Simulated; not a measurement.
**Run report: CdP2C, Wannier-function calculation**

System: CdP2C (P-4m2, 4 atoms in the cell).
Method: maximally localised Wannier functions of r2SCAN bands, plane waves, PAW, no spin polarisation.

The structure was built on a prototype by a generator; it need not be a known phase. The geometry comes from this level: r2SCAN. It belongs to a series of runs on one base structure; here: anion s p. Figures and captions count atoms from 1; the log counts them from 0 in places.

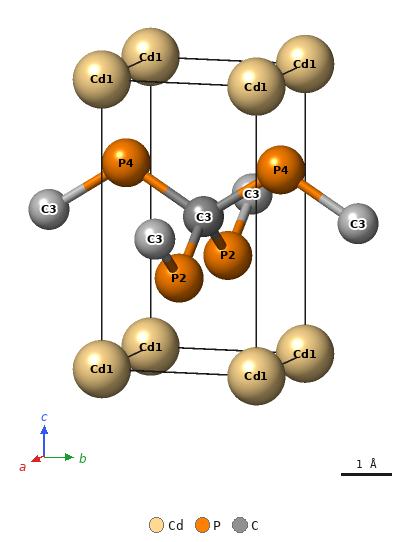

Fig. 1: The structure as given in the input (ball-and-stick view of the cell of the calculation, seen slightly off an axis; neighbours outside the cell are drawn fainter; atoms are numbered from 1 in the order of the input). An atom can appear more than once, as a periodic image.

### Input file
```yaml
crystal:
  lattice:
    - [3.3048442258, 0.0, 0.0]
    - [0.0, 3.3048442258, 0.0]
    - [0.0, 0.0, 5.9718367176]
  atoms:
    - { symbol: Cd, position: [0.0, 0.0, 0.0] }
    - { symbol: P, position: [0.0, 0.5, 0.3265445548] }
    - { symbol: C, position: [0.5, 0.5, 0.5] }
    - { symbol: P, position: [0.5, 0.0, 0.6734554452] }
kpoints:
  mp_grid: { grid: [6, 6, 4] }
  band_path:
    path:
      - [[0.0, 0.0, 0.0], [-1.189272863818e-51, 0.5, 4.850195703939e-67], [0.5, 0.5, 6.867474282837e-33], [0.0, 0.0, 0.0], [6.908315323498e-50, -6.123491455366e-84, 0.5], [6.908315323498e-50, 0.5, 0.5], [0.5, 0.5, 0.5], [6.908315323498e-50, -6.123491455366e-84, 0.5]]
      - [[-1.189272863818e-51, 0.5, 4.850195703939e-67], [6.908315323498e-50, 0.5, 0.5]]
      - [[0.5, 0.5, 6.867474282837e-33], [0.5, 0.5, 0.5]]
    npoints: 10
hamiltonian:
  xc: r2scan
scf:
  occupations: { method: fermi_dirac, width: 0.02 }
  n_extra_bands: 6
output:
  forces: false
  stress: false
  eigenvalues: true
  wannier:
    kmesh: [6, 6, 4]
    projections:
      - { species: C, l: s, shell: 2 }
      - { species: C, l: p, shell: 2 }
      - { species: P, l: s, shell: 3 }
      - { species: P, l: p, shell: 3 }
    minimise: true
    write_hr: true
    conv_tol: 1.0e-08
    max_iter: 3000
```

### File wannier.win
```
! dft wannier90 interface
! projections by site (counted from 0) and shell: 2 2S, 2 2P, 1 3S, 3 3S, 1 3P, 3 3P
! states of the run's bands (counted from 1): 5-5, combinations of 6-28
! their least projectability: 0.5968
num_bands = 12
num_wann  = 12
num_iter  = 2000
conv_tol = 1e-8
conv_window = 5
guiding_centres = true
write_hr = true

begin unit_cell_cart
Ang
             3.3048442258                      0.0                      0.0
                      0.0             3.3048442258                      0.0
                      0.0                      0.0             5.9718367176
end unit_cell_cart

begin atoms_frac
Cd                       0.0                      0.0                      0.0
P                        0.0                      0.5             0.3265445548
C                        0.5                      0.5                      0.5
P                        0.5                      0.0             0.6734554452
end atoms_frac

mp_grid = 6 6 4
```

Command:
```bash
dft run input.yaml --threads 4 --pin off --max-ram 3686MiB --backend cpu --events-out ev --progress --plain --runs-dir out
```

### Log
```
scf.n_extra_bands = 6 over 17 filled bands (N_el = 34.0): the run solves 23 bands
Engine: dft, aarch64-unknown-linux-gnu
Pseudopotentials: kind: paw
Pseudopotential: Cd, paw, valence charge 20, recommended cutoff 500 eV (meta_gga), Cd.paw
Pseudopotential: P, paw, valence charge 5, recommended cutoff 500 eV (meta_gga), P.paw
Pseudopotential: C, paw, valence charge 4, recommended cutoff 500 eV (meta_gga), C.paw
Functional definition: r2SCAN
  parameter k0 = 0.174
  parameter k1 = 0.065
  parameter a1 = 4.9479
  exchange = r2scan_x(k0 = k0, k1 = k1, a1 = a1)
  correlation = r2scan_c
Crystal: 4 atoms, lattice volume = 65.224 Å³
Basis set: ecut = 500 eV, 1645 PW (Γ), exchange–correlation on 100×100×180 points (64 copies of the dense FFT grid, shifted against one another)
Bands: 23, of which v1, the nominal top of the filled ones, is band 17 counted from 1 (16 counted from 0)
Symmetry: 8 space group operations
Space group: P-4m2 (ITA 115), of the structure as read, at distance tolerance 4.0e-5 Å
k-points: 30 of 144 (time reversal used)
Non-local potential: Cd, projectors of the file, l = 0: 3, l = 1: 2, l = 2: 2, l = 3: 1
Non-local potential: P, projectors of the file, l = 0: 2, l = 1: 2, l = 2: 2
Non-local potential: C, projectors of the file, l = 0: 2, l = 1: 2, l = 2: 1
PAW form: soft (Blöchl's): semilocal exchange-correlation on the pseudo side does not see the compensation charge
PAW frozen core: Cd, regenerated for the run's functional (the file was generated under x = pbe(κ = 0.804, μ = 0.2195149727645171), c = pbe(β = 0.06672455060314922))
PAW frozen core: P, regenerated for the run's functional (the file was generated under x = pbe(κ = 0.804, μ = 0.2195149727645171), c = pbe(β = 0.06672455060314922))
PAW frozen core: C, regenerated for the run's functional (the file was generated under x = pbe(κ = 0.804, μ = 0.2195149727645171), c = pbe(β = 0.06672455060314922))
PAW one-centre angular grid: Cd, 590 points (default); XC on 160 Gauss nodes
PAW one-centre angular grid: P, 302 points (default); XC on 160 Gauss nodes
PAW one-centre angular grid: C, 302 points (default); XC on 239 of its mesh's 2573 points in the sphere
Initial density: superposition of atomic densities (neutral atoms: chi_scale 0, normalization atom), corrected by the library's trained network
Initial wavefunctions: pseudopotential atomic-orbital guess
Functional: x = r2scan, c = r2scan; τ floored in thin density (d = 2e-4 eV/Å³)
SCF iter   1: F=—  HF=-10035.487674 eV  |F-HF|=—  |Δ(HF+E_count)|=         —  Δρ=8.10e-3  dr2=3.01e-2  dr2_τ=7.76e-2  ethr=1.77e-3  ⟨swp⟩=6.9  Hψ=3661  notcnv=0
preconditioner: auto → Kerker (q_TF=auto, 2.448 Å⁻¹)  [metal: Δε(μ)=0.044 eV  Ē_g=11.982 eV  σ=0.020 eV  W_gap=0.48  n_scr=16 (ndim 8)  ℏωp=23.4 eV  f_vac=0.000  D(μ)=0.74/eV (n_scr^D=2)]
SCF iter   2: F=—  HF=-10035.517628 eV  |F-HF|=—  |Δ(HF+E_count)|=   3.00e-2  Δρ=4.68e-3  dr2=1.03e-2  dr2_τ=5.92e-4  ethr=8.85e-5  ⟨swp⟩=3.1  Hψ=1523  notcnv=0  defer=36
SCF iter   3: F=—  HF=-10035.518435 eV  |F-HF|=—  |Δ(HF+E_count)|=   8.07e-4  Δρ=1.37e-3  dr2=1.94e-3  dr2_τ=1.16e-4  ethr=3.02e-5  ⟨swp⟩=2.8  Hψ=1071  notcnv=0  defer=36
SCF iter   4: F=—  HF=-10035.518510 eV  |F-HF|=—  |Δ(HF+E_count)|=   7.56e-5  Δρ=3.96e-4  dr2=2.78e-4  dr2_τ=7.40e-6  ethr=5.71e-6  ⟨swp⟩=2.2  Hψ=941  notcnv=0  defer=36
SCF iter   5: F=—  HF=-10035.518534 eV  |F-HF|=—  |Δ(HF+E_count)|=   2.39e-5  Δρ=1.37e-4  dr2=2.89e-5  dr2_τ=4.27e-7  ethr=8.19e-7  ⟨swp⟩=2.2  Hψ=896  notcnv=0  defer=36
SCF iter   6: F=—  HF=-10035.518534 eV  |F-HF|=—  |Δ(HF+E_count)|=   2.88e-7  Δρ=5.84e-5  dr2=2.46e-6  dr2_τ=9.28e-8  ethr=8.50e-8  ⟨swp⟩=2.9  Hψ=1191  notcnv=0  defer=36
SCF iter   7: F=—  HF=-10035.518534 eV  |F-HF|=—  |Δ(HF+E_count)|=   7.14e-8  Δρ=1.95e-5  dr2=2.92e-7  dr2_τ=1.40e-8  ethr=7.25e-9  ⟨swp⟩=2.2  Hψ=1140  notcnv=0  defer=36
SCF iter   8: F=-10035.518534 eV  HF=-10035.518534 eV  |F-HF|=1.49e-9  |Δ(HF+E_count)|=   1.37e-8  Δρ=4.45e-6  dr2=2.08e-8  dr2_τ=9.36e-10  ethr=2.94e-10  ⟨swp⟩=7.9  Hψ=2292  notcnv=0
SCF 1 converged in 8 iterations: F = -10035.518534 eV  dr2 = 2.08e-8
  greatest PAW one-centre occupation: 1.001 electrons in one spin orbital (limit 2), on the Cd atom at site 0 (counted from 0), in its partial waves of l = 1
NSCF: frozen V_eff on 93 k-points
NSCF: frozen V_eff on 33 k-points
the Wannier pass solved 33 of the 144 points of its mesh, and has the states at the others by symmetry: states obtained by the crystal's operations at points that were solved too leave a residual of 2.36e-13 eV (read by the count's bands and the next), within 6.67e-6 eV
NSCF: frozen V_eff on 33 k-points
the Wannier pass solved 33 of the 144 points of its mesh, and has the states at the others by symmetry: states obtained by the crystal's operations at points that were solved too leave a residual of 4.83e-13 eV (read by the count's bands and the next), within 6.67e-6 eV
SCF converged after 8 iterations
Free energy (F): -10035.518534 eV
Harris-Foulkes:  -10035.518534 eV  (|F-HF|=1.49e-9)
Internal energy: -10035.517533 eV  (E = F + TS)
E sigma→0 (E₀):  -10035.518033 eV
Entropy (-TS):   -0.001000 eV (-0.250 meV/atom)
Fermi energy:    11.123726 eV
--- Per-component energies (eV) ---
  E_band       = -459.681655
  E_kinetic    = 731.680689
  E_local      = -4135.343807  (includes V_loc(G=0)·N_el)
  E_nonlocal   = 125.581889
  E_hartree    = 1906.166741
  E_xc         = -332.337449
  E_vxc        = -441.924514  (∫ρ·V_xc dr)
  E_paw        = -5355.523281  (= ΣΔE_a)
  E_vpaw       = -579.043167  (= ΣTr[D̂ρ^β])
  E_aug_tail   = 0.000010  (compensation charges beyond the density's cutoff)
  E_vtau       = 27.031877  (kinetic-family band-sum trace: ∫τ·v_τ [+ j·A + Jᵃ·Aᵃ] dr)
  E_ewald      = -2974.971095
  E_core_change = -0.771229  (= ΣΔE_core)
  E_smearing   = -0.001000  (= −TS)
  E_closure    = -0.000000  (closes the sum)
  Σ components = -10035.518534   (vs F -10035.518534, Δ=0.00e0)
--- Band table (eV; the first three rows and the last of 30) ---
  k-point 0: bands = ["-95.5588", "-55.7221", "-55.7221", "-55.6479", "-6.5921", "-1.5243", "0.6439", "0.8137", "0.9996", "0.9996", "1.2705", "1.5159", "4.9327", "4.9327", "8.5850", "9.5488", "10.8068", "11.7825", "11.7825", "13.4488", "14.8401", "14.8401", "16.4520"]
  k-point 1: bands = ["-95.5588", "-55.7221", "-55.7221", "-55.6479", "-6.5548", "-1.8284", "0.3707", "0.8477", "0.9898", "0.9898", "1.2705", "2.5798", "4.9865", "4.9865", "7.0525", "10.2083", "10.7713", "11.4115", "11.4115", "14.0546", "15.5022", "15.5022", "16.6889"]
  k-point 2: bands = ["-95.5588", "-55.7221", "-55.7221", "-55.6479", "-6.5157", "-2.0890", "0.2837", "0.8529", "0.9801", "0.9801", "1.2706", "3.9961", "5.0417", "5.0417", "5.4280", "10.4242", "10.7317", "11.1126", "11.1126", "14.7970", "16.1883", "16.1883", "16.9618"]
  k-point 29: bands = ["-95.5581", "-55.7307", "-55.7307", "-55.6465", "-3.0355", "-1.3208", "-1.3208", "0.6081", "0.9881", "1.1508", "1.1508", "1.4489", "4.2281", "5.4304", "6.1046", "6.1046", "7.2099", "13.2735", "14.5955", "14.5955", "14.9893", "15.5703", "15.5703"]
Wannier search: line search 1 of at most 3000: gauge-dependent spread (as the search counts it) 6.1226615 Å², largest recent change 2.3e0 Å² and fall left 1.6e-2 Å² against conv_tol 1.0e-8 Å², 0 stops escaped
```

### File wannier.spreads.toml
```
omega_i_ang2 = 25.04973248355782
omega_d_ang2 = 0.062124353370182475
omega_od_ang2 = 3.186676770302142
omega_total_ang2 = 28.29853360723014
least_projectability = 0.5968421946276399
b_vectors_match_mmn = true
n_iter = 45
converged = true
rejected_fitted_steps = 1

[[wannier]]
r = [2.021976973858704, 1.6524221266636427, 2.7008718855198746]
spread = 2.121796494759165

[[wannier]]
r = [1.282867448362838, 1.6524221787087914, 2.70087319964679]
spread = 2.1217990982933603

[[wannier]]
r = [1.65242200911572, 2.0219758021472276, 3.270964340149326]
spread = 2.121799606266414

[[wannier]]
r = [1.652421974295147, 1.2828684067337512, 3.2709638501553684]
spread = 2.1218023711662557

[[wannier]]
r = [1.1632491114435086, 0.0000005871684925192162, 3.923206507849369]
spread = 2.3136363225186756

[[wannier]]
r = [-0.0000008970420515803213, 1.1632495761619923, 2.0486312996542884]
spread = 2.313638940505852

[[wannier]]
r = [2.141580688539107, 0.000000129550438015076, 3.9231806471669195]
spread = 2.313664200524741

[[wannier]]
r = [0.00000013042019195287837, 2.1415814473772294, 2.0486550617578625]
spread = 2.313664542739591

[[wannier]]
r = [1.652428812089065, -0.5212333938344367, 4.616339561350483]
spread = 2.639181958205832

[[wannier]]
r = [-0.5212327216570918, 1.6524295402937865, 1.3554966285053665]
spread = 2.639182782950617

[[wannier]]
r = [1.6524296514470598, 0.5212327391100715, 4.616339714614257]
spread = 2.6391835870261993

[[wannier]]
r = [0.5212334829589416, 1.652427620709793, 1.3554975833751755]
spread = 2.63918370227353

[[curvature_check]]
after_line_search = 13
omega_tilde_before_ang2 = 5.329299556751779
krylov_steps = 71
lowest_ritz_value_ang2 = -1.6254665291523882
residual_ang2 = 3.376981086491403e-17
settled = true
first_negative_step = 3
curvature_along_ang2 = -1.256625179051826
angle_rad = 1.1985399220527626
omega_tilde_after_ang2 = 4.627978715513934
outcome = "escaped"

[[curvature_check]]
after_line_search = 45
omega_tilde_before_ang2 = 3.248801123672324
krylov_steps = 41
lowest_ritz_value_ang2 = 0.11711742665472212
residual_ang2 = 3.2789605404898143e-10
settled = true
outcome = "no-negative-curvature"
```

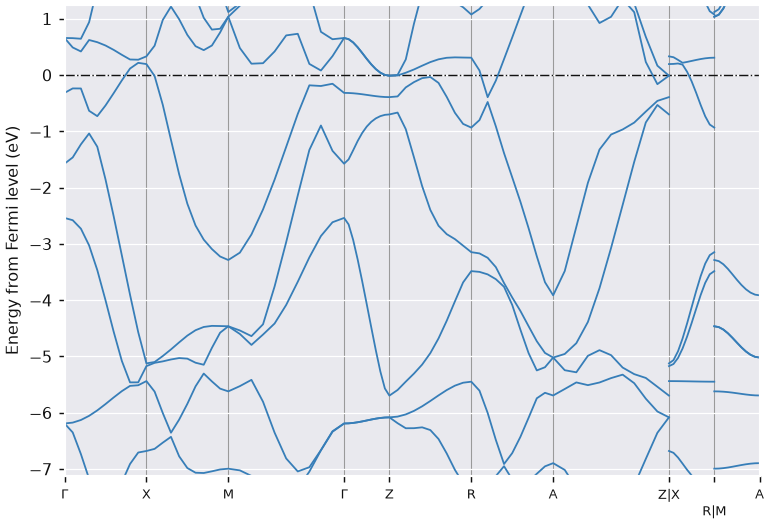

Fig. 2: Band structure along Γ–X–M–Γ–Z–R–A–Z|X–R|M–A, with energies from the Fermi level. Bands cross the Fermi level: a metal at this level of theory.

### Key numbers

| quantity | value |
| --- | --- |
| outcome | converged |
| space group (tolerance 0.01 Å) | P-4m2 (115) |
| electrons treated | 34 |
| free energy | −10035.5185 eV |
| total spread of the Wannier functions | 28.299 Å² |
| Fermi energy | 11.124 eV |
| band gap | none (metallic) |
| hardware | 4 threads of Arm Neoverse V2, 24 GiB of memory available, shared host |
| wall time | 11 s (CPU time 43 s) |
| peak memory | 0.49 GiB |
